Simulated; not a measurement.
# What CsIn (built on the sites of a database entry of NaB) distorts into, part 2 of 3

Aim: this structure of CsIn (built on the sites of a database entry of NaB) is to be tested for unstable modes, and one is followed downhill.

DFT PBEsol, scalar-relativistic, plane waves, PAW.

So far, highest frequency on the path or at a solved wavevector (cm⁻¹): step 2 (the dispersion) 65.9. Also lowest frequency on the path (cm⁻¹): step 2 -51.2.

The structure was built from a prototype and need not be the compound's stable phase.

### Step 6. Relaxation from the frozen mode

Starting from the lowest point found, all atoms and the cell are let go, so that strain and other modes of the same symmetry can join in.

Contents of input.yaml:

```yaml
crystal:
  lattice:
    - [0.0, -3.8663539638, -3.8663539638]
    - [0.0, 3.8663539638, -3.8663539638]
    - [7.7327079276, 0.0, 0.0]
  atoms:
    - { symbol: Cs, position: [0.5675036591, 0.5675036591, 0.5] }
    - { symbol: Cs, position: [-0.0675036591, 0.9324963409, 0.0] }
    - { symbol: In, position: [0.4224075181, 0.4224075181, 0.0] }
    - { symbol: In, position: [0.0775924819, 0.0775924819, 0.5] }
kpoints:
  mp_grid: { grid: [8, 8, 6] }
hamiltonian:
  xc: pbesol
scf:
  occupations: { method: methfessel_paxton, width: 0.15 }
output:
  forces: true
  stress: true
  eigenvalues: true
relax:
  adjacent_minimum: "off"
  f_tol: 0.002
  max_steps: 120
  cell: { stress_tol: 0.03 }
```

Launch:

```sh
$ dft run input.yaml --threads 4 --pin off --max-ram 7168MiB --backend cpu --events-out ev --progress --plain --runs-dir out
```

Numbers of over 12 decimals in the logs are rounded to 6 here.

The log of the run:

```text
[...]
Crystal: 4 atoms, lattice volume = 231.188 Å³
Basis set: ecut = 420 eV, 4501 PW (Γ), exchange–correlation on 80×80×108 points (8 copies of the dense FFT grid, shifted against one another)
Bands: 27, of which v1, the nominal top of the filled ones, is band 22 counted from 1 (21 counted from 0)
Symmetry: 8 space group operations
[...]
k-points: 84 of 384
[...]
SCF iter   1: F=—  HF=-22220.873333 eV  |F-HF|=—  |Δ(HF+E_count)|=         —  Δρ=2.50e-3  dr2=2.35e-2  ethr=1.77e-3  ⟨swp⟩=8.4  Hψ=10573  notcnv=0
[...]
SCF iter   8: F=-22220.866581 eV  HF=-22220.866581 eV  |F-HF|=6.51e-9  |Δ(HF+E_count)|=   3.63e-8  S|Δr|=    0.00e0  Δρ=2.63e-6  dr2=3.09e-8  ethr=2.27e-10  ⟨swp⟩=7.7  Hψ=11124  notcnv=0
SCF 1 converged in 8 iterations: F = -22220.866581 eV  dr2 = 3.09e-8
[...]
relax step   1: F+E_penalty+E_count = -22220.86658099 eV  Δ(F+E_penalty+E_count) = +0.000e0 eV  max|allowed force component| = 1.797e-1 eV/Å  Δτ_max = 0.0000 Å  P = -0.592 GPa  Ω = 231.188 Å³  (8 SCF iters, dr2 threshold 1.00e-7 eV, accepted)
Crystal: 4 atoms, lattice volume = 224.555 Å³
Basis set: ecut = 420 eV, 4357 PW (Γ), exchange–correlation on 80×80×108 points (8 copies of the dense FFT grid, shifted against one another)
[...]
SCF iter   7: F=-22221.003992 eV  HF=-22221.003992 eV  |F-HF|=5.65e-8  |Δ(HF+E_count)|=   1.82e-7  S|Δr|=    0.00e0  Δρ=5.31e-6  dr2=1.42e-7  ethr=9.09e-10  ⟨swp⟩=7.8  Hψ=11488  notcnv=0
SCF 2 converged in 7 iterations: F = -22221.003992 eV  dr2 = 1.42e-7
relax step   2: F+E_penalty+E_count = -22221.00399246 eV  Δ(F+E_penalty+E_count) = -1.374e-1 eV  max|allowed force component| = 2.266e-1 eV/Å  Δτ_max = 0.1524 Å  P = -0.717 GPa  Ω = 224.555 Å³  energy of the carried Pulay correction = +3.137e-4 eV  (7 SCF iters, dr2 threshold 4.00e-7 eV, accepted)
Crystal: 4 atoms, lattice volume = 218.312 Å³
Basis set: ecut = 420 eV, 4245 PW (Γ), exchange–correlation on 80×80×108 points (8 copies of the dense FFT grid, shifted against one another)
[...]
SCF iter   7: F=-22221.125585 eV  HF=-22221.125585 eV  |F-HF|=1.58e-8  |Δ(HF+E_count)|=   1.06e-7  S|Δr|=    0.00e0  Δρ=4.26e-6  dr2=9.63e-8  ethr=9.09e-10  ⟨swp⟩=4.7  Hψ=8261  notcnv=0
SCF 3 converged in 7 iterations: F = -22221.125585 eV  dr2 = 9.63e-8
relax step   3: F+E_penalty+E_count = -22221.12558543 eV  Δ(F+E_penalty+E_count) = -1.216e-1 eV  max|allowed force component| = 2.368e-1 eV/Å  Δτ_max = 0.1150 Å  P = -0.771 GPa  Ω = 218.312 Å³  energy of the carried Pulay correction = +6.222e-4 eV  (7 SCF iters, dr2 threshold 4.00e-7 eV, accepted)
[... from here on, the SCF cycles and remarks between the steps are left out ...]
relax step   4: F+E_penalty+E_count = -22221.24058577 eV  Δ(F+E_penalty+E_count) = -1.150e-1 eV  max|allowed force component| = 2.197e-1 eV/Å  Δτ_max = 0.0969 Å  P = -0.769 GPa  Ω = 212.226 Å³  energy of the carried Pulay correction = +9.360e-4 eV  (7 SCF iters, dr2 threshold 4.00e-7 eV, accepted)
relax step   5: F+E_penalty+E_count = -22221.43845081 eV  Δ(F+E_penalty+E_count) = -1.979e-1 eV  max|allowed force component| = 1.558e-1 eV/Å  Δτ_max = 0.1439 Å  P = -0.594 GPa  Ω = 200.549 Å³  energy of the carried Pulay correction = +1.578e-3 eV  (7 SCF iters, dr2 threshold 4.00e-7 eV, accepted)
relax step   6: F+E_penalty+E_count = -22221.60564884 eV  Δ(F+E_penalty+E_count) = -1.672e-1 eV  max|allowed force component| = 1.365e-1 eV/Å  Δτ_max = 0.1000 Å  P = -0.313 GPa  Ω = 190.778 Å³  energy of the carried Pulay correction = +2.161e-3 eV  (7 SCF iters, dr2 threshold 4.00e-7 eV, accepted)
relax step   7: F+E_penalty+E_count = -22221.75783321 eV  Δ(F+E_penalty+E_count) = -1.522e-1 eV  max|allowed force component| = 1.040e-1 eV/Å  Δτ_max = 0.1079 Å  P = +0.158 GPa  Ω = 183.212 Å³  energy of the carried Pulay correction = +2.644e-3 eV  (6 SCF iters, dr2 threshold 4.00e-7 eV, accepted)
relax step   8: F+E_penalty+E_count = -22221.92395834 eV  Δ(F+E_penalty+E_count) = -1.661e-1 eV  max|allowed force component| = 9.298e-2 eV/Å  Δτ_max = 0.1266 Å  P = +0.751 GPa  Ω = 179.773 Å³  energy of the carried Pulay correction = +2.874e-3 eV  (7 SCF iters, dr2 threshold 4.00e-7 eV, accepted)
relax step   9: F+E_penalty+E_count = -22222.08045574 eV  Δ(F+E_penalty+E_count) = -1.565e-1 eV  max|allowed force component| = 6.133e-2 eV/Å  Δτ_max = 0.0702 Å  P = +0.795 GPa  Ω = 182.327 Å³  energy of the carried Pulay correction = +2.703e-3 eV  (7 SCF iters, dr2 threshold 4.00e-7 eV, accepted)
relax step  10: F+E_penalty+E_count = -22222.21906964 eV  Δ(F+E_penalty+E_count) = -1.386e-1 eV  max|allowed force component| = 1.185e-1 eV/Å  Δτ_max = 0.0579 Å  P = +0.876 GPa  Ω = 184.452 Å³  energy of the carried Pulay correction = +2.563e-3 eV  (7 SCF iters, dr2 threshold 4.00e-7 eV, accepted)
relax step  11: F+E_penalty+E_count = -22222.31881478 eV  Δ(F+E_penalty+E_count) = -9.975e-2 eV  max|allowed force component| = 1.833e-1 eV/Å  Δτ_max = 0.0384 Å  P = +0.241 GPa  Ω = 189.548 Å³  energy of the carried Pulay correction = +2.238e-3 eV  (7 SCF iters, dr2 threshold 4.00e-7 eV, accepted)
relax step  12: F+E_penalty+E_count = -22222.38204917 eV  Δ(F+E_penalty+E_count) = -6.323e-2 eV  max|allowed force component| = 1.465e-1 eV/Å  Δτ_max = 0.0740 Å  P = +0.276 GPa  Ω = 190.776 Å³  energy of the carried Pulay correction = +2.161e-3 eV  (6 SCF iters, dr2 threshold 4.00e-7 eV, accepted)
relax step  13: F+E_penalty+E_count = -22222.39020519 eV  Δ(F+E_penalty+E_count) = -8.156e-3 eV  max|allowed force component| = 7.479e-2 eV/Å  Δτ_max = 0.0264 Å  P = -0.161 GPa  Ω = 190.641 Å³  energy of the carried Pulay correction = +2.170e-3 eV  (5 SCF iters, dr2 threshold 4.00e-7 eV, accepted)
relax step  14: F+E_penalty+E_count = -22222.39339869 eV  Δ(F+E_penalty+E_count) = -3.193e-3 eV  max|allowed force component| = 5.478e-2 eV/Å  Δτ_max = 0.0352 Å  P = -0.029 GPa  Ω = 191.561 Å³  energy of the carried Pulay correction = +2.113e-3 eV  (5 SCF iters, dr2 threshold 4.00e-7 eV, accepted)
relax step  15: F+E_penalty+E_count = -22222.39561339 eV  Δ(F+E_penalty+E_count) = -2.215e-3 eV  max|allowed force component| = 9.405e-3 eV/Å  Δτ_max = 0.0261 Å  P = +0.009 GPa  Ω = 190.688 Å³  energy of the carried Pulay correction = +2.167e-3 eV  (5 SCF iters, dr2 threshold 1.88e-7 eV, accepted)
relax step  16: F+E_penalty+E_count = -22222.39582534 eV  Δ(F+E_penalty+E_count) = -2.120e-4 eV  max|allowed force component| = 3.054e-3 eV/Å  Δτ_max = 0.0055 Å  P = +0.005 GPa  Ω = 190.713 Å³  energy of the carried Pulay correction = +2.165e-3 eV  (5 SCF iters, dr2 threshold 1.11e-8 eV, accepted)
relax step  17: F+E_penalty+E_count = -22222.39583072 eV  Δ(F+E_penalty+E_count) = -5.382e-6 eV  max|allowed force component| = 3.874e-4 eV/Å  Δτ_max = 0.0006 Å  P = +0.001 GPa  Ω = 190.751 Å³  energy of the carried Pulay correction = +2.163e-3 eV  (5 SCF iters, dr2 threshold 5.83e-10 eV, accepted)
relax step  18: F+E_penalty+E_count = -22222.48137098 eV  Δ(F+E_penalty+E_count) = -8.554e-2 eV  max|allowed force component| = 2.390e-3 eV/Å  Δτ_max = 0.0000 Å  P = +0.620 GPa  Ω = 190.751 Å³  stress off target by 1.76e0 GPa  SCF on the basis re-selected at this cell (its energy is not comparable with the rows above)  (7 SCF iters)
relax step  19: F+E_penalty+E_count = -22222.54216878 eV  Δ(F+E_penalty+E_count) = -6.080e-2 eV  max|allowed force component| = 1.031e-1 eV/Å  Δτ_max = 0.0827 Å  P = +0.591 GPa  Ω = 193.927 Å³  energy of the carried Pulay correction = -1.823e-4 eV  (7 SCF iters, dr2 threshold 4.00e-7 eV, accepted)
relax step  20: F+E_penalty+E_count = -22222.59212585 eV  Δ(F+E_penalty+E_count) = -4.996e-2 eV  max|allowed force component| = 3.025e-2 eV/Å  Δτ_max = 0.0142 Å  P = +0.370 GPa  Ω = 198.192 Å³  energy of the carried Pulay correction = -4.177e-4 eV  (5 SCF iters, dr2 threshold 4.00e-7 eV, accepted)
relax step  21: F+E_penalty+E_count = -22222.61222741 eV  Δ(F+E_penalty+E_count) = -2.010e-2 eV  max|allowed force component| = 6.162e-2 eV/Å  Δτ_max = 0.0480 Å  P = +0.156 GPa  Ω = 203.700 Å³  energy of the carried Pulay correction = -7.181e-4 eV  (6 SCF iters, dr2 threshold 4.00e-7 eV, accepted)
relax step  22: F+E_penalty+E_count = -22222.61687604 eV  Δ(F+E_penalty+E_count) = -4.649e-3 eV  max|allowed force component| = 7.893e-3 eV/Å  Δτ_max = 0.0166 Å  P = +0.012 GPa  Ω = 206.344 Å³  energy of the carried Pulay correction = -8.589e-4 eV  (5 SCF iters, dr2 threshold 3.03e-7 eV, accepted)
relax step  23: F+E_penalty+E_count = -22222.61693021 eV  Δ(F+E_penalty+E_count) = -5.417e-5 eV  max|allowed force component| = 4.157e-3 eV/Å  Δτ_max = 0.0033 Å  P = -0.002 GPa  Ω = 206.407 Å³  energy of the carried Pulay correction = -8.623e-4 eV  (5 SCF iters, dr2 threshold 3.89e-9 eV, accepted)
relax step  24: F+E_penalty+E_count = -22222.61693112 eV  Δ(F+E_penalty+E_count) = -9.104e-7 eV  max|allowed force component| = 9.632e-4 eV/Å  Δτ_max = 0.0012 Å  P = -0.004 GPa  Ω = 206.432 Å³  energy of the carried Pulay correction = -8.644e-4 eV  (5 SCF iters, dr2 threshold 1.08e-9 eV, accepted)
relax step  25: F+E_penalty+E_count = -22222.61935772 eV  Δ(F+E_penalty+E_count) = -2.427e-3 eV  max|allowed force component| = 3.741e-4 eV/Å  Δτ_max = 0.0000 Å  P = +0.018 GPa  Ω = 206.432 Å³  stress off target by 6.35e-2 GPa  SCF on the basis re-selected at this cell (its energy is not comparable with the rows above)  (5 SCF iters)
relax step  26: F+E_penalty+E_count = -22222.61950769 eV  Δ(F+E_penalty+E_count) = -1.500e-4 eV  max|allowed force component| = 6.760e-4 eV/Å  Δτ_max = 0.0026 Å  P = +0.007 GPa  Ω = 206.811 Å³  energy of the carried Pulay correction = -1.969e-5 eV  (5 SCF iters, dr2 threshold 1.01e-8 eV, accepted)
relax step  27: F+E_penalty+E_count = -22222.61951742 eV  Δ(F+E_penalty+E_count) = -9.730e-6 eV  max|allowed force component| = 3.230e-5 eV/Å  Δτ_max = 0.0008 Å  P = +0.000 GPa  Ω = 207.001 Å³  energy of the carried Pulay correction = -2.983e-5 eV  (7 SCF iters, accepted)
[...]
SCF iter   4: F=-22222.619546 eV  HF=-22222.619546 eV  |F-HF|=3.64e-12  |Δ(HF+E_count)|=   1.11e-9  S|Δr|=    0.00e0  Δρ=2.93e-8  dr2=2.87e-12  ethr=1.00e-12  ⟨swp⟩=8.2  Hψ=12645  notcnv=0
SCF 28 converged in 4 iterations: F = -22222.619546 eV  dr2 = 2.87e-12
relax step  28: F+E_penalty+E_count = -22222.61954635 eV  Δ(F+E_penalty+E_count) = -2.893e-5 eV  max|allowed force component| = 3.251e-5 eV/Å  Δτ_max = 0.0000 Å  P = +0.000 GPa  Ω = 207.001 Å³  stress off target by 1.62e-4 GPa  SCF on the basis re-selected at this cell (its energy is not comparable with the rows above)  (4 SCF iters)
[...]
SCF converged after 4 iterations
[...]
Free energy (F): -22222.619546 eV
[...]
Internal energy: -22222.624708 eV  (E = F + TS)
E sigma→0 (E₀):  -22222.620837 eV
Entropy (-TS):   0.005162 eV (1.290 meV/atom)
Fermi energy:    5.106904 eV
[...]
--- Forces (eV/Å), atoms counted from 1 ---
  atom   1  Cs     0.00000000     0.00000000    -0.00003251
  atom   2  Cs     0.00000000     0.00000000     0.00003251
  atom   3  In     0.00000000     0.00000000     0.00001750
  atom   4  In     0.00000000     0.00000000    -0.00001750
  max |Σ_I F_I| component: 0.00e0 eV/Å
--- Stress (GPa, compression-positive) ---
        0.000052       0.000000       0.000000
        0.000000      -0.000138       0.000000
        0.000000       0.000000       0.000162
  P = ⅓ Tr σ = 0.0000 GPa (0.000 kbar)
--- Band table (eV; the first three rows and the last of 84) ---
  k-point 0: bands = [... 18 lower, -1.6012, 2.9309, 4.1546, 4.6044, 5.2930, 5.7673, 7.1527, 7.2595, ... 1 higher]
  k-point 1: bands = [... 18 lower, -1.4314, 2.3134, 4.2117, 4.3110, 5.5237, 6.6022, 6.6346, 7.4267, ... 1 higher]
  k-point 2: bands = [... 18 lower, -0.9270, 1.0459, 4.3300, 4.7693, 5.4410, 6.4428, 6.5279, 7.4424, ... 1 higher]
  k-point 83: bands = [... 18 lower, -0.0230, -0.0230, 4.7009, 4.7009, 5.6399, 5.6399, 7.4077, 7.4077, ... 1 higher]
--- Relaxed structure (25 steps of the walk, 25 accepted, 3 SCFs on fresh bases) ---
  F+E_penalty+E_count = -22222.61954635 eV   max|allowed force component| = 3.251e-5 eV/Å   (the final SCF, on the basis selected at the relaxed cell)
  cell:  # Å, volume = 207.0009 Å³
    - [0.0, -3.592753, -5.634649]
    - [0.0, 3.592753, -5.634649]
    - [5.112672, 0.0, 0.0]
  atoms:
    - { symbol: Cs, position: [0.572596, 0.572596, 0.5] }
    - { symbol: Cs, position: [-0.072596, 0.927404, 0.0] }
    - { symbol: In, position: [0.295371, 0.295371, 0.0] }
    - { symbol: In, position: [0.204629, 0.204629, 0.5] }
```

It took 2.9 min on 4 threads of Arm Neoverse V2, shared host; peak memory 0.85 GiB; 11 min of CPU time.

Step by step (22 of 28):

```
step  energy less that of the first step (eV)  largest force component (eV/Å)  pressure (GPa)  volume (Å³)
   1                                   0.0000                          0.1797           -0.59       231.19
   2                                  -0.1374                          0.2266           -0.72       224.55
   4                                  -0.3740                          0.2197           -0.77       212.23
   5                                  -0.5719                          0.1558           -0.59       200.55
   6                                  -0.7391                          0.1365           -0.31       190.78
   7                                  -0.8913                          0.1040            0.16       183.21
   9                                  -1.2139                          0.0613            0.80       182.33
  10                                  -1.3525                          0.1185            0.88       184.45
  11                                  -1.4522                          0.1833            0.24       189.55
  13                                  -1.5236                          0.0748           -0.16       190.64
  14                                  -1.5268                          0.0548           -0.03       191.56
  15                                  -1.5290                          0.0094            0.01       190.69
  16                                  -1.5292                          0.0031            0.01       190.71
 18*                                  -1.6148                          0.0024            0.62       190.75
  19                                  -1.6756                          0.1031            0.59       193.93
  20                                  -1.7255                          0.0302            0.37       198.19
  22                                  -1.7503                          0.0079            0.01       206.34
  23                                  -1.7503                          0.0042            0.00       206.41
  24                                  -1.7504                          0.0010            0.00       206.43
 25*                                  -1.7528                          0.0004            0.02       206.43
  27                                  -1.7529                          0.0000            0.00       207.00
 28*                                  -1.7530                          0.0000            0.00       207.00
```

Relaxation steps marked * repeat the geometry before them on a plane-wave basis chosen anew for their cell, so energy and pressure can jump there. Other such steps can lie between the rows shown.

Forces are held to the 8 operations that the run works with; a distortion that breaks them can't arise in this run.

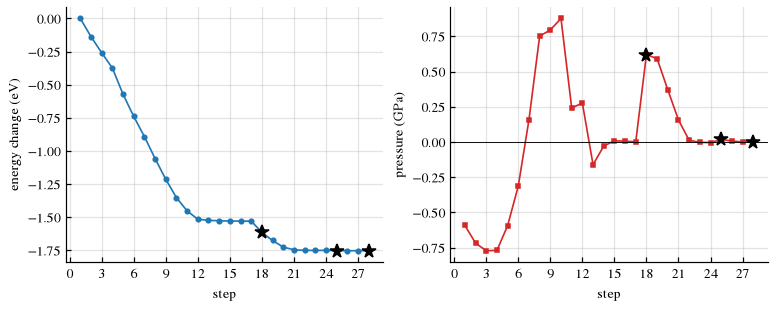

Energy and pressure along the relaxation. Stars mark steps on a basis chosen anew.

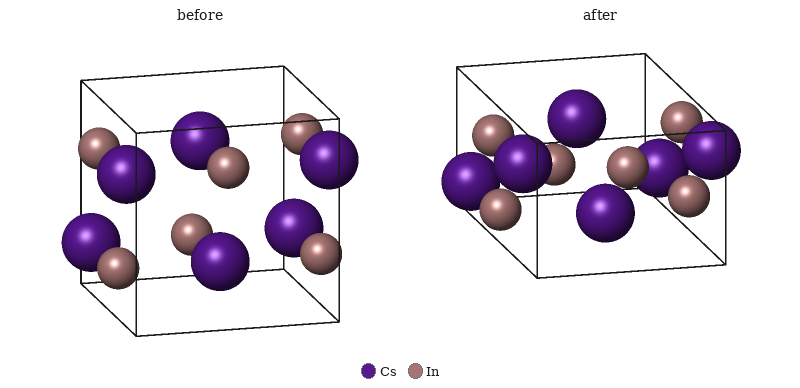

The structure before and after the relaxation, drawn at the same scale.

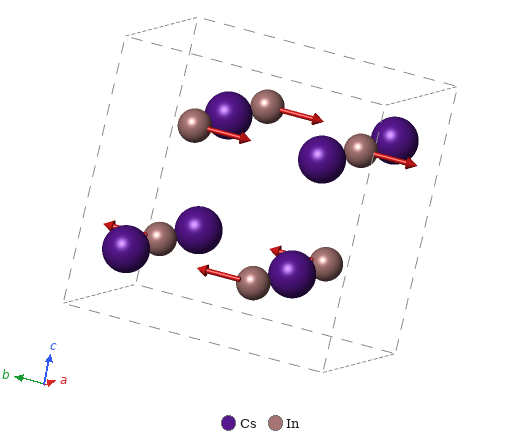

Displacements in the relaxation, scaled, measured against the changing cell; the longest in the cell stands for 1.43 Å. Some periodic images of atoms are drawn too.

```
     cell as run  before  after   change
           a (Å)   5.468  6.683  +22.2 %
           b (Å)   5.468  6.683  +22.2 %
           c (Å)   7.733  5.113  -33.9 %
           γ (°)   90.00  65.04  -27.7 %
volume (Å³/atom)   57.80  51.75  -10.5 %
```

The atoms that moved most (Å, as changes of fractional coordinates times the final cell):

```
atom     dx     dy      dz  length
 In3  0.000  0.000   1.432   1.432
 In4  0.000  0.000  -1.432   1.432
 Cs1  0.000  0.000  -0.057   0.057
 Cs2  0.000  0.000   0.057   0.057
```

Final coordinates:

```cif
data_structure
_symmetry_space_group_name_H-M 'P 1'
_symmetry_Int_Tables_number 1
_cell_length_a 6.6826
_cell_length_b 6.6826
_cell_length_c 5.1127
_cell_angle_alpha 90.000
_cell_angle_beta 90.000
_cell_angle_gamma 65.045
_cell_volume 207.00
loop_
_atom_site_label
_atom_site_type_symbol
_atom_site_fract_x
_atom_site_fract_y
_atom_site_fract_z
_atom_site_occupancy
Cs1 Cs 0.57260 0.57260 0.50000 1
Cs2 Cs 0.92740 0.92740 0.00000 1
In3 In 0.29537 0.29537 0.00000 1
In4 In 0.20463 0.20463 0.50000 1
```

This step gave:

- pressure: 2.55e-5 GPa
- volume per atom: 51.75 Å³
- gap on the k-mesh: 0.2127 eV

The distorted start has space group Cmcm; the relaxation ends in Cmcm.

### Step 7. The new phase in its own primitive cell

The relaxed structure is symmetrised, reduced to its primitive cell and relaxed tightly, as its phonons need.

input.yaml, the sections that differ from step 6:

```yaml
crystal:
  lattice:
    - [3.592753129, -5.634649031, 0.0]
    - [3.592753129, 5.634649031, 0.0]
    - [0.0, 0.0, 5.1126717966]
  atoms:
    - { symbol: Cs, position: [0.1774042843, 0.8225957157, 0.25] }
    - { symbol: Cs, position: [0.8225957157, 0.1774042843, 0.75] }
    - { symbol: In, position: [0.4546294307, 0.5453705693, 0.75] }
    - { symbol: In, position: [0.5453705693, 0.4546294307, 0.25] }
kpoints:
  mp_grid: { grid: [6, 6, 6] }
relax:
  adjacent_minimum: "off"
  f_tol: 0.001
  max_steps: 60
  cell: { stress_tol: 0.01 }
# hamiltonian, scf, output: as in step 6
```

The log of the run:

```text
[...]
Crystal: 4 atoms, lattice volume = 207.001 Å³
Basis set: ecut = 420 eV, 4039 PW (Γ), exchange–correlation on 90×90×72 points (8 copies of the dense FFT grid, shifted against one another)
Bands: 27, of which v1, the nominal top of the filled ones, is band 22 counted from 1 (21 counted from 0)
Symmetry: 8 space group operations
[...]
k-points: 52 of 216
[...]
--- Relaxed structure (2 steps of the walk, 2 accepted, 1 SCFs on fresh bases) ---
[...]
cell:  # Å, volume = 206.9993 Å³
    - [3.592616, -5.634858, 0.0]
    - [3.592616, 5.634858, 0.0]
    - [0.0, 0.0, 5.112639]
  atoms:
    - { symbol: Cs, position: [0.177408, 0.822592, 0.25] }
    - { symbol: Cs, position: [0.822592, 0.177408, 0.750000] }
    - { symbol: In, position: [0.454601, 0.545399, 0.750000] }
    - { symbol: In, position: [0.545399, 0.454601, 0.25] }
[key lines of the parts left out:]
SCF converged after 5 iterations
Free energy (F): -22222.619368 eV
Fermi energy:    5.087371 eV
P = ⅓ Tr σ = -0.0006 GPa (-0.006 kbar)
```

Run time: 11 s. Hardware: 4 threads; peak memory 0.68 GiB.

Little changed from the start: no atom moved by 0.005 Å and no cell edge by 0.1 %.

Numbers from this step:

```yaml
pressure: -6.24e-4 GPa
gap_on_the_k_mesh: 0.2258 eV
direct_gap_on_mesh: 0.4042 eV
```

The largest force component left is 0.66 meV/Å and the pressure is -0.001 GPa, within the tolerances set. The cell now holds 51.75 Å³/atom.

(Continued in part 3 of 3.)

[Logs are printed without paths, hosts, clocks, repeated set-up lines and the standing remarks that a program may print on its own settings, such as how far it seeks lower states.]

[Hosts, paths, dates, database ids (printed as entryN), source tags and the programs' standing remarks are cut or masked in the printed files.]
